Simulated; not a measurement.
## Run report: AlN₂H₅ClF, molecular dynamics (part 1 of 3)

- system: AlN₂H₅ClF
- method: RKS PBE-D4/def2-SVP

It belongs to a series of runs on one base structure; here: dynamics from the highest image of the converged band.

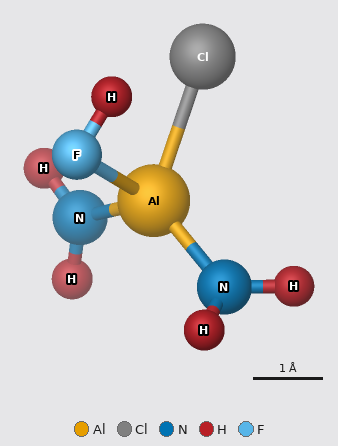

*The structure as given in the input (ball-and-stick view, seen at a tilt). Sticks mark near contacts.*

Bond lengths as drawn: Al–Cl 2.24 Å, Al–F 2.03 Å, Al–N 1.78 to 1.79 Å, F–H 1.00 Å and H–N 1.02 Å.

### Input
```yaml
crystal:
  periodic: [false, false, false]
  atoms:
    - { symbol: Al, position_ang: [0.02769, 0.200927, -0.072721] }
    - { symbol: Cl, position_ang: [0.02056, -0.050085, 2.151207] }
    - { symbol: "N", position_ang: [1.63284, -0.06723, -0.783465] }
    - { symbol: H, position_ang: [1.774358, -0.377205, -1.745749] }
    - { symbol: H, position_ang: [2.526243, -0.01209, -0.292755] }
    - { symbol: "N", position_ang: [-1.515212, -0.079029, -0.92728] }
    - { symbol: H, position_ang: [-2.169909, -0.821708, -0.67772] }
    - { symbol: H, position_ang: [-1.994817, 0.624556, -1.491161] }
    - { symbol: F, position_ang: [-0.061914, 2.136876, 0.535809] }
    - { symbol: H, position_ang: [-0.084039, 1.740786, 1.454637] }
basis:
  gaussian: { orbitals: def2-SVP }
hamiltonian:
  xc: pbe
  dispersion: d4
md:
  timestep: 0.5
  n_steps: 200
  ensemble: nve
  temperature: 100.0
  initial_velocities: maxwell_boltzmann
  seed: 10869
```

Machine: 2 threads of Intel Xeon (Granite Rapids), 32 GiB of memory available, shared host.

Command:
```bash
dft run input.yaml --threads 2 --pin off --max-ram 3072MiB --backend cpu --events-out ev --progress --plain --runs-dir out
```

### The program's output
```
Engine: dft, x86_64-unknown-linux-gnu
Functional definition: PBE
  parameter kappa = 0.804
  parameter beta = 0.06672455060314922
  exchange = pbe_x(kappa = kappa, mu = beta*pi^2/3)
  correlation = pbe_c(beta = beta)
1170 factors; their error is unknown
mean field evaluation 1: about -24859.3992 eV, gradient 9.3e1 eV
mean field evaluation 2: about -24790.8634 eV, gradient 1.7e2 eV
mean field evaluation 4: about -24876.2274 eV, gradient 1.6e1 eV
mean field evaluation 8: about -24876.6492 eV, gradient 1.3e-1 eV
mean field evaluation 16: about -24876.5874 eV, gradient 3.0e-4 eV
mean field -24876.58737538 eV, -914.1977240887 hartree, gradient 1.4e-5 eV, S^2 0.000000; 0 other end points of the search recorded, 0 dependent functions left out
the calculation of the forces begins
reference -24876.58741566 eV, -914.1977255690 hartree; 29, 29 occupied and 74, 74 virtual orbitals, 1170 factors
md step     0: t =     0.00 fs  T =   100.0 K  F+E_penalty+E_count = -24876.79018326 eV  E_kin = 0.103408 eV  conserved = -24876.68677526 eV  (28 SCF iters)
these checks for a lower state are left out or cut short: starts, cluster_reference, orbital_swaps, neighbouring_geometries, increment
1170 factors; their error is unknown
mean field -24876.58469645 eV, -914.1976256399 hartree, gradient 2.2e-5 eV, S^2 0.000000; 0 other end points of the search recorded, 0 dependent functions left out
the calculation of the forces begins
reference -24876.58473680 eV, -914.1976271228 hartree; 29, 29 occupied and 74, 74 virtual orbitals, 1170 factors
md step     1: t =     0.50 fs  T =    97.3 K  F+E_penalty+E_count = -24876.78727756 eV  E_kin = 0.100580 eV  conserved = -24876.68669711 eV  (29 SCF iters)
[... from here on the SCF iterations and repeated set-up lines of each step are left out, up to the last step ...]
md step     2: t =     1.00 fs  T =    89.9 K  F+E_penalty+E_count = -24876.77952915 eV  E_kin = 0.093010 eV  conserved = -24876.68651890 eV  (30 SCF iters)
md step     3: t =     1.50 fs  T =    80.6 K  F+E_penalty+E_count = -24876.76968210 eV  E_kin = 0.083366 eV  conserved = -24876.68631606 eV  (30 SCF iters)
md step     4: t =     2.00 fs  T =    72.3 K  F+E_penalty+E_count = -24876.76090005 eV  E_kin = 0.074738 eV  conserved = -24876.68616168 eV  (30 SCF iters)
md step     5: t =     2.50 fs  T =    67.2 K  F+E_penalty+E_count = -24876.75560784 eV  E_kin = 0.069503 eV  conserved = -24876.68610520 eV  (29 SCF iters)
md step     6: t =     3.00 fs  T =    66.3 K  F+E_penalty+E_count = -24876.75469528 eV  E_kin = 0.068533 eV  conserved = -24876.68616261 eV  (29 SCF iters)
md step     7: t =     3.50 fs  T =    68.6 K  F+E_penalty+E_count = -24876.75725977 eV  E_kin = 0.070946 eV  conserved = -24876.68631365 eV  (29 SCF iters)
md step     8: t =     4.00 fs  T =    72.0 K  F+E_penalty+E_count = -24876.76093632 eV  E_kin = 0.074431 eV  conserved = -24876.68650506 eV  (30 SCF iters)
md step     9: t =     4.50 fs  T =    73.6 K  F+E_penalty+E_count = -24876.76275409 eV  E_kin = 0.076092 eV  conserved = -24876.68666204 eV  (29 SCF iters)
md step    10: t =     5.00 fs  T =    71.2 K  F+E_penalty+E_count = -24876.76031991 eV  E_kin = 0.073609 eV  conserved = -24876.68671139 eV  (30 SCF iters)
md step    11: t =     5.50 fs  T =    64.1 K  F+E_penalty+E_count = -24876.75294875 eV  E_kin = 0.066334 eV  conserved = -24876.68661463 eV  (29 SCF iters)
md step    12: t =     6.00 fs  T =    54.0 K  F+E_penalty+E_count = -24876.74222064 eV  E_kin = 0.055821 eV  conserved = -24876.68639950 eV  (30 SCF iters)
md step    13: t =     6.50 fs  T =    43.9 K  F+E_penalty+E_count = -24876.73151383 eV  E_kin = 0.045352 eV  conserved = -24876.68616181 eV  (30 SCF iters)
md step    14: t =     7.00 fs  T =    37.2 K  F+E_penalty+E_count = -24876.72451178 eV  E_kin = 0.038489 eV  conserved = -24876.68602306 eV  (29 SCF iters)
md step    15: t =     7.50 fs  T =    36.1 K  F+E_penalty+E_count = -24876.72335133 eV  E_kin = 0.037293 eV  conserved = -24876.68605867 eV  (23 SCF iters)
md step    16: t =     8.00 fs  T =    39.9 K  F+E_penalty+E_count = -24876.72748503 eV  E_kin = 0.041237 eV  conserved = -24876.68624830 eV  (29 SCF iters)
md step    17: t =     8.50 fs  T =    45.9 K  F+E_penalty+E_count = -24876.73398646 eV  E_kin = 0.047497 eV  conserved = -24876.68648986 eV  (30 SCF iters)
md step    18: t =     9.00 fs  T =    50.7 K  F+E_penalty+E_count = -24876.73909427 eV  E_kin = 0.052429 eV  conserved = -24876.68666477 eV  (30 SCF iters)
md step    19: t =     9.50 fs  T =    51.6 K  F+E_penalty+E_count = -24876.74003194 eV  E_kin = 0.053330 eV  conserved = -24876.68670221 eV  (29 SCF iters)
md step    20: t =    10.00 fs  T =    47.9 K  F+E_penalty+E_count = -24876.73613054 eV  E_kin = 0.049528 eV  conserved = -24876.68660266 eV  (30 SCF iters)
md step    21: t =    10.50 fs  T =    41.0 K  F+E_penalty+E_count = -24876.72886434 eV  E_kin = 0.042443 eV  conserved = -24876.68642130 eV  (30 SCF iters)
md step    22: t =    11.00 fs  T =    33.6 K  F+E_penalty+E_count = -24876.72102140 eV  E_kin = 0.034787 eV  conserved = -24876.68623440 eV  (30 SCF iters)
md step    23: t =    11.50 fs  T =    28.4 K  F+E_penalty+E_count = -24876.71551442 eV  E_kin = 0.029405 eV  conserved = -24876.68610932 eV  (30 SCF iters)
md step    24: t =    12.00 fs  T =    27.3 K  F+E_penalty+E_count = -24876.71430423 eV  E_kin = 0.028217 eV  conserved = -24876.68608749 eV  (23 SCF iters)
md step    25: t =    12.50 fs  T =    30.5 K  F+E_penalty+E_count = -24876.71773403 eV  E_kin = 0.031558 eV  conserved = -24876.68617581 eV  (30 SCF iters)
md step    26: t =    13.00 fs  T =    36.8 K  F+E_penalty+E_count = -24876.72441789 eV  E_kin = 0.038072 eV  conserved = -24876.68634552 eV  (30 SCF iters)
md step    27: t =    13.50 fs  T =    43.7 K  F+E_penalty+E_count = -24876.73170602 eV  E_kin = 0.045169 eV  conserved = -24876.68653731 eV  (30 SCF iters)
md step    28: t =    14.00 fs  T =    48.3 K  F+E_penalty+E_count = -24876.73663803 eV  E_kin = 0.049963 eV  conserved = -24876.68667454 eV  (30 SCF iters)
md step    29: t =    14.50 fs  T =    48.8 K  F+E_penalty+E_count = -24876.73714593 eV  E_kin = 0.050456 eV  conserved = -24876.68669019 eV  (29 SCF iters)
md step    30: t =    15.00 fs  T =    45.0 K  F+E_penalty+E_count = -24876.73307674 eV  E_kin = 0.046515 eV  conserved = -24876.68656173 eV  (30 SCF iters)
md step    31: t =    15.50 fs  T =    38.8 K  F+E_penalty+E_count = -24876.72649953 eV  E_kin = 0.040163 eV  conserved = -24876.68633674 eV  (30 SCF iters)
md step    32: t =    16.00 fs  T =    33.7 K  F+E_penalty+E_count = -24876.72093379 eV  E_kin = 0.034810 eV  conserved = -24876.68612333 eV  (29 SCF iters)
md step    33: t =    16.50 fs  T =    32.5 K  F+E_penalty+E_count = -24876.71968078 eV  E_kin = 0.033646 eV  conserved = -24876.68603509 eV  (30 SCF iters)
md step    34: t =    17.00 fs  T =    36.7 K  F+E_penalty+E_count = -24876.72409918 eV  E_kin = 0.037978 eV  conserved = -24876.68612090 eV  (23 SCF iters)
md step    35: t =    17.50 fs  T =    45.0 K  F+E_penalty+E_count = -24876.73286840 eV  E_kin = 0.046535 eV  conserved = -24876.68633292 eV  (30 SCF iters)
md step    36: t =    18.00 fs  T =    54.3 K  F+E_penalty+E_count = -24876.74270740 eV  E_kin = 0.056147 eV  conserved = -24876.68655990 eV  (29 SCF iters)
md step    37: t =    18.50 fs  T =    61.3 K  F+E_penalty+E_count = -24876.75006345 eV  E_kin = 0.063367 eV  conserved = -24876.68669616 eV  (30 SCF iters)
md step    38: t =    19.00 fs  T =    63.9 K  F+E_penalty+E_count = -24876.75274686 eV  E_kin = 0.066053 eV  conserved = -24876.68669380 eV  (30 SCF iters)
md step    39: t =    19.50 fs  T =    62.0 K  F+E_penalty+E_count = -24876.75070800 eV  E_kin = 0.064136 eV  conserved = -24876.68657180 eV  (29 SCF iters)
md step    40: t =    20.00 fs  T =    57.4 K  F+E_penalty+E_count = -24876.74578327 eV  E_kin = 0.059391 eV  conserved = -24876.68639235 eV  (30 SCF iters)
md step    41: t =    20.50 fs  T =    52.7 K  F+E_penalty+E_count = -24876.74074579 eV  E_kin = 0.054517 eV  conserved = -24876.68622830 eV  (30 SCF iters)
md step    42: t =    21.00 fs  T =    50.3 K  F+E_penalty+E_count = -24876.73815910 eV  E_kin = 0.052021 eV  conserved = -24876.68613821 eV  (30 SCF iters)
md step    43: t =    21.50 fs  T =    51.5 K  F+E_penalty+E_count = -24876.73943958 eV  E_kin = 0.053287 eV  conserved = -24876.68615228 eV  (30 SCF iters)
md step    44: t =    22.00 fs  T =    56.2 K  F+E_penalty+E_count = -24876.74436685 eV  E_kin = 0.058100 eV  conserved = -24876.68626705 eV  (30 SCF iters)
md step    45: t =    22.50 fs  T =    62.6 K  F+E_penalty+E_count = -24876.75114161 eV  E_kin = 0.064696 eV  conserved = -24876.68644519 eV  (30 SCF iters)
md step    46: t =    23.00 fs  T =    68.0 K  F+E_penalty+E_count = -24876.75698822 eV  E_kin = 0.070366 eV  conserved = -24876.68662223 eV  (29 SCF iters)
md step    47: t =    23.50 fs  T =    70.1 K  F+E_penalty+E_count = -24876.75918054 eV  E_kin = 0.072457 eV  conserved = -24876.68672377 eV  (30 SCF iters)
md step    48: t =    24.00 fs  T =    67.2 K  F+E_penalty+E_count = -24876.75620252 eV  E_kin = 0.069508 eV  conserved = -24876.68669461 eV  (30 SCF iters)
md step    49: t =    24.50 fs  T =    60.0 K  F+E_penalty+E_count = -24876.74857874 eV  E_kin = 0.062046 eV  conserved = -24876.68653231 eV  (29 SCF iters)
md step    50: t =    25.00 fs  T =    50.8 K  F+E_penalty+E_count = -24876.73887369 eV  E_kin = 0.052571 eV  conserved = -24876.68630309 eV  (29 SCF iters)
md step    51: t =    25.50 fs  T =    43.1 K  F+E_penalty+E_count = -24876.73064731 eV  E_kin = 0.044529 eV  conserved = -24876.68611793 eV  (30 SCF iters)
md step    52: t =    26.00 fs  T =    39.3 K  F+E_penalty+E_count = -24876.72675660 eV  E_kin = 0.040686 eV  conserved = -24876.68607105 eV  (30 SCF iters)
md step    53: t =    26.50 fs  T =    40.4 K  F+E_penalty+E_count = -24876.72792862 eV  E_kin = 0.041747 eV  conserved = -24876.68618119 eV  (30 SCF iters)
md step    54: t =    27.00 fs  T =    44.6 K  F+E_penalty+E_count = -24876.73247396 eV  E_kin = 0.046092 eV  conserved = -24876.68638168 eV  (30 SCF iters)
md step    55: t =    27.50 fs  T =    49.1 K  F+E_penalty+E_count = -24876.73728908 eV  E_kin = 0.050723 eV  conserved = -24876.68656614 eV  (30 SCF iters)
md step    56: t =    28.00 fs  T =    51.1 K  F+E_penalty+E_count = -24876.73947818 eV  E_kin = 0.052828 eV  conserved = -24876.68665059 eV  (30 SCF iters)
md step    57: t =    28.50 fs  T =    49.4 K  F+E_penalty+E_count = -24876.73766333 eV  E_kin = 0.051054 eV  conserved = -24876.68660940 eV  (30 SCF iters)
md step    58: t =    29.00 fs  T =    44.4 K  F+E_penalty+E_count = -24876.73241798 eV  E_kin = 0.045945 eV  conserved = -24876.68647280 eV  (30 SCF iters)
md step    59: t =    29.50 fs  T =    38.2 K  F+E_penalty+E_count = -24876.72582833 eV  E_kin = 0.039526 eV  conserved = -24876.68630210 eV  (29 SCF iters)
md step    60: t =    30.00 fs  T =    33.3 K  F+E_penalty+E_count = -24876.72054792 eV  E_kin = 0.034386 eV  conserved = -24876.68616172 eV  (29 SCF iters)
md step    61: t =    30.50 fs  T =    31.6 K  F+E_penalty+E_count = -24876.71877687 eV  E_kin = 0.032677 eV  conserved = -24876.68609995 eV  (30 SCF iters)
md step    62: t =    31.00 fs  T =    34.2 K  F+E_penalty+E_count = -24876.72148642 eV  E_kin = 0.035348 eV  conserved = -24876.68613826 eV  (30 SCF iters)
md step    63: t =    31.50 fs  T =    40.4 K  F+E_penalty+E_count = -24876.72807311 eV  E_kin = 0.041806 eV  conserved = -24876.68626679 eV  (30 SCF iters)
md step    64: t =    32.00 fs  T =    48.4 K  F+E_penalty+E_count = -24876.73652115 eV  E_kin = 0.050076 eV  conserved = -24876.68644480 eV  (30 SCF iters)
md step    65: t =    32.50 fs  T =    55.6 K  F+E_penalty+E_count = -24876.74405933 eV  E_kin = 0.057451 eV  conserved = -24876.68660835 eV  (30 SCF iters)
md step    66: t =    33.00 fs  T =    59.5 K  F+E_penalty+E_count = -24876.74817357 eV  E_kin = 0.061484 eV  conserved = -24876.68668928 eV  (30 SCF iters)
md step    67: t =    33.50 fs  T =    59.0 K  F+E_penalty+E_count = -24876.74766220 eV  E_kin = 0.061017 eV  conserved = -24876.68664486 eV  (29 SCF iters)
md step    68: t =    34.00 fs  T =    54.9 K  F+E_penalty+E_count = -24876.74327106 eV  E_kin = 0.056784 eV  conserved = -24876.68648674 eV  (30 SCF iters)
md step    69: t =    34.50 fs  T =    49.5 K  F+E_penalty+E_count = -24876.73748124 eV  E_kin = 0.051194 eV  conserved = -24876.68628746 eV  (30 SCF iters)
md step    70: t =    35.00 fs  T =    45.7 K  F+E_penalty+E_count = -24876.73337919 eV  E_kin = 0.047231 eV  conserved = -24876.68614821 eV  (30 SCF iters)
md step    71: t =    35.50 fs  T =    45.4 K  F+E_penalty+E_count = -24876.73311285 eV  E_kin = 0.046972 eV  conserved = -24876.68614041 eV  (30 SCF iters)
md step    72: t =    36.00 fs  T =    48.9 K  F+E_penalty+E_count = -24876.73680765 eV  E_kin = 0.050545 eV  conserved = -24876.68626220 eV  (30 SCF iters)
md step    73: t =    36.50 fs  T =    54.3 K  F+E_penalty+E_count = -24876.74258820 eV  E_kin = 0.056145 eV  conserved = -24876.68644315 eV  (29 SCF iters)
md step    74: t =    37.00 fs  T =    59.0 K  F+E_penalty+E_count = -24876.74763867 eV  E_kin = 0.061047 eV  conserved = -24876.68659132 eV  (30 SCF iters)
md step    75: t =    37.50 fs  T =    60.9 K  F+E_penalty+E_count = -24876.74961178 eV  E_kin = 0.062968 eV  conserved = -24876.68664350 eV  (30 SCF iters)
md step    76: t =    38.00 fs  T =    59.0 K  F+E_penalty+E_count = -24876.74762539 eV  E_kin = 0.061037 eV  conserved = -24876.68658806 eV  (30 SCF iters)
md step    77: t =    38.50 fs  T =    54.2 K  F+E_penalty+E_count = -24876.74247765 eV  E_kin = 0.056020 eV  conserved = -24876.68645722 eV  (30 SCF iters)
md step    78: t =    39.00 fs  T =    48.2 K  F+E_penalty+E_count = -24876.73616982 eV  E_kin = 0.049865 eV  conserved = -24876.68630494 eV  (29 SCF iters)
md step    79: t =    39.50 fs  T =    43.4 K  F+E_penalty+E_count = -24876.73106730 eV  E_kin = 0.044882 eV  conserved = -24876.68618539 eV  (28 SCF iters)
md step    80: t =    40.00 fs  T =    41.5 K  F+E_penalty+E_count = -24876.72903967 eV  E_kin = 0.042902 eV  conserved = -24876.68613797 eV  (30 SCF iters)
md step    81: t =    40.50 fs  T =    43.2 K  F+E_penalty+E_count = -24876.73082732 eV  E_kin = 0.044648 eV  conserved = -24876.68617898 eV  (30 SCF iters)
md step    82: t =    41.00 fs  T =    47.9 K  F+E_penalty+E_count = -24876.73578336 eV  E_kin = 0.049487 eV  conserved = -24876.68629680 eV  (30 SCF iters)
md step    83: t =    41.50 fs  T =    53.8 K  F+E_penalty+E_count = -24876.74206625 eV  E_kin = 0.055614 eV  conserved = -24876.68645207 eV  (30 SCF iters)
md step    84: t =    42.00 fs  T =    58.7 K  F+E_penalty+E_count = -24876.74727262 eV  E_kin = 0.060687 eV  conserved = -24876.68658568 eV  (30 SCF iters)
md step    85: t =    42.50 fs  T =    60.7 K  F+E_penalty+E_count = -24876.74936757 eV  E_kin = 0.062729 eV  conserved = -24876.68663820 eV  (30 SCF iters)
md step    86: t =    43.00 fs  T =    59.0 K  F+E_penalty+E_count = -24876.74759723 eV  E_kin = 0.061019 eV  conserved = -24876.68657816 eV  (30 SCF iters)
md step    87: t =    43.50 fs  T =    54.7 K  F+E_penalty+E_count = -24876.74294750 eV  E_kin = 0.056521 eV  conserved = -24876.68642625 eV  (29 SCF iters)
md step    88: t =    44.00 fs  T =    49.8 K  F+E_penalty+E_count = -24876.73779887 eV  E_kin = 0.051544 eV  conserved = -24876.68625464 eV  (30 SCF iters)
md step    89: t =    44.50 fs  T =    47.1 K  F+E_penalty+E_count = -24876.73480794 eV  E_kin = 0.048656 eV  conserved = -24876.68615221 eV  (30 SCF iters)
md step    90: t =    45.00 fs  T =    47.8 K  F+E_penalty+E_count = -24876.73555495 eV  E_kin = 0.049383 eV  conserved = -24876.68617211 eV  (30 SCF iters)
md step    91: t =    45.50 fs  T =    51.7 K  F+E_penalty+E_count = -24876.73973768 eV  E_kin = 0.053438 eV  conserved = -24876.68630006 eV  (30 SCF iters)
md step    92: t =    46.00 fs  T =    57.0 K  F+E_penalty+E_count = -24876.74538352 eV  E_kin = 0.058917 eV  conserved = -24876.68646622 eV  (29 SCF iters)
md step    93: t =    46.50 fs  T =    61.2 K  F+E_penalty+E_count = -24876.74990238 eV  E_kin = 0.063312 eV  conserved = -24876.68659041 eV  (30 SCF iters)
md step    94: t =    47.00 fs  T =    62.6 K  F+E_penalty+E_count = -24876.75132504 eV  E_kin = 0.064703 eV  conserved = -24876.68662240 eV  (30 SCF iters)
md step    95: t =    47.50 fs  T =    60.5 K  F+E_penalty+E_count = -24876.74910085 eV  E_kin = 0.062543 eV  conserved = -24876.68655769 eV  (30 SCF iters)
md step    96: t =    48.00 fs  T =    55.9 K  F+E_penalty+E_count = -24876.74419465 eV  E_kin = 0.057766 eV  conserved = -24876.68642884 eV  (29 SCF iters)
md step    97: t =    48.50 fs  T =    50.6 K  F+E_penalty+E_count = -24876.73859659 eV  E_kin = 0.052311 eV  conserved = -24876.68628608 eV  (30 SCF iters)
md step    98: t =    49.00 fs  T =    46.8 K  F+E_penalty+E_count = -24876.73453564 eV  E_kin = 0.048356 eV  conserved = -24876.68617917 eV  (29 SCF iters)
md step    99: t =    49.50 fs  T =    46.0 K  F+E_penalty+E_count = -24876.73368769 eV  E_kin = 0.047543 eV  conserved = -24876.68614421 eV  (30 SCF iters)
md step   100: t =    50.00 fs  T =    48.7 K  F+E_penalty+E_count = -24876.73659941 eV  E_kin = 0.050405 eV  conserved = -24876.68619462 eV  (30 SCF iters)
md step   101: t =    50.50 fs  T =    54.3 K  F+E_penalty+E_count = -24876.74247851 eV  E_kin = 0.056162 eV  conserved = -24876.68631604 eV  (30 SCF iters)
md step   102: t =    51.00 fs  T =    60.9 K  F+E_penalty+E_count = -24876.74943158 eV  E_kin = 0.062965 eV  conserved = -24876.68646668 eV  (30 SCF iters)
md step   103: t =    51.50 fs  T =    66.3 K  F+E_penalty+E_count = -24876.75513249 eV  E_kin = 0.068545 eV  conserved = -24876.68658716 eV  (30 SCF iters)
md step   104: t =    52.00 fs  T =    68.8 K  F+E_penalty+E_count = -24876.75775179 eV  E_kin = 0.071130 eV  conserved = -24876.68662212 eV  (30 SCF iters)
md step   105: t =    52.50 fs  T =    67.9 K  F+E_penalty+E_count = -24876.75680214 eV  E_kin = 0.070253 eV  conserved = -24876.68654871 eV  (29 SCF iters)
md step   106: t =    53.00 fs  T =    64.9 K  F+E_penalty+E_count = -24876.75346384 eV  E_kin = 0.067067 eV  conserved = -24876.68639705 eV  (30 SCF iters)
```

The PBE-D4/def2-SVP dynamics run behind this (10 atoms in its input) took 2.8 min of wall time on 2 threads of Intel Xeon 6975P-C (Granite Rapids). The machine was shared, and the program was a development build.
